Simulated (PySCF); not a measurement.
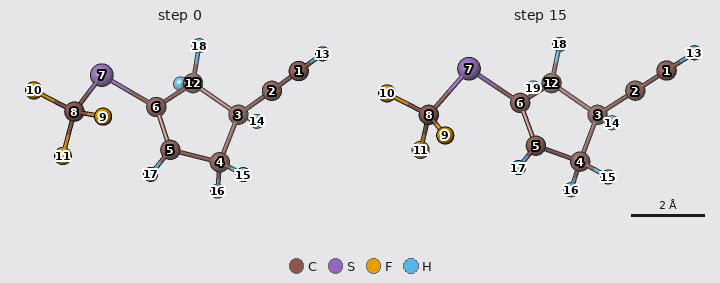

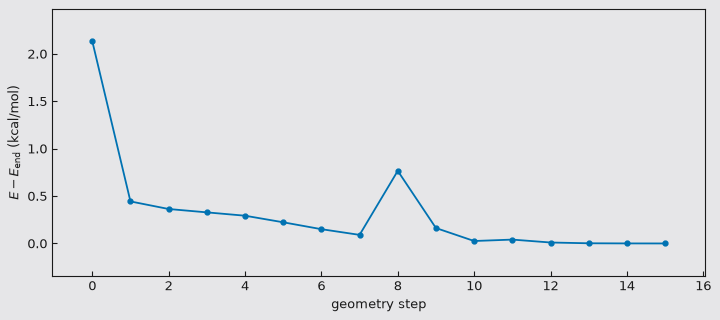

First and last geometry of a relaxation of C₈H₇F₃S, with the history of the run. Style: ball-and-stick. Shown at a tilt.

The start comes from GFN2-xTB.

All numbers below come from PBE0-D3(BJ)/def2-SVP geometry optimisation, gas phase (PySCF). 

### What do the curves and the structures tell?

It converged. The largest move after the best rigid fit is that of F9, 0.73 Å. Largest moves by element: F 0.73 Å, S 0.56 Å, H 0.55 Å, C 0.38 Å. Near-neighbour distances that change, for instance: C1–H13 1.049 → 1.074 Å, C5–H17 1.074 → 1.090 Å, C5–C6 1.324 → 1.340 Å, C1–C2 1.196 → 1.211 Å. Bond angles that change, for instance: C4–C5–H17 121.0° → 123.3°, C6–C5–H17 127.9° → 125.7°, S7–C8–F10 109.3° → 107.2°. Among other motions, torsion angles change about C6–S7 by about 35°. The energy falls by 2.13 kcal/mol in 15 geometry steps.

The PBE0-D3(BJ)/def2-SVP geometry optimisation behind this (19 atoms in its input) took 17 min (wall time) on one thread (processor not recorded).
